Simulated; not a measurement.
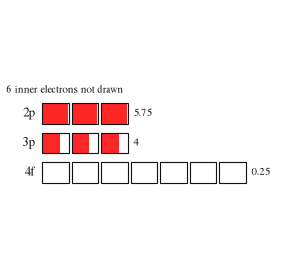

Fig. 1: The outer shells as the input fills them: a box for each of the 2l + 1 orbitals, shaded by the share of the shell that is filled, with the electron count at the right.

## Atomic calculation for S

- system: S, configuration [He] 2s2 2p5.75 3s2 3p4 4f0.25.
- method: non-relativistic Kohn-Sham, OLYP, spin-polarised, spherical densities, point nucleus (a radial solver)

## Input
```
Z 16
configuration [He] 2s2 2p5.75 3s2 3p4 4f0.25
relativity non-relativistic
functional optx,lyp
spin polarised
nucleus point
```

Energies in input and log are in hartree, lengths in bohr.

The run was one of a batch that the task file lists, launched with:
```bash
python <driver script> task.json out
```

## The program's output
```
1s      1   1.0000         -88.51878340
2s      1   1.0000          -8.05761298
2p      1   3.0000          -6.09131871
3s      1   1.0000          -0.76471930
3p      1   3.0000          -0.37439027
4f      1   0.2500          -0.00590551
1s      2   1.0000         -88.49086634
2s      2   1.0000          -8.01649897
2p      2   2.7500          -6.03729844
3s      2   1.0000          -0.68221715
3p      2   1.0000          -0.30223858
4f      2   0.0000          -0.03285983
Etot -396.663078038303
Ekin 396.1954705665229
Encl -940.8794821451042
Eh 173.35887235133663
Exc -25.3379388110583
err 0.0012737232995492977
it 170
```

## Outcome

| quantity | value |
| --- | --- |
| outcome | not converged |
| total energy | −396.663078 hartree |
| kinetic energy | 396.195471 hartree |
| electron–nucleus energy | −940.879482 hartree |
| Hartree energy | 173.358872 hartree |
| exchange–correlation energy | −25.337939 hartree |
| SCF iterations | 170 |
| hardware | 1 CPU thread, shared host |
| wall time | 1.2 s |

## What went wrong

The run did not meet its convergence test in 170 iterations, so its last values are not results.
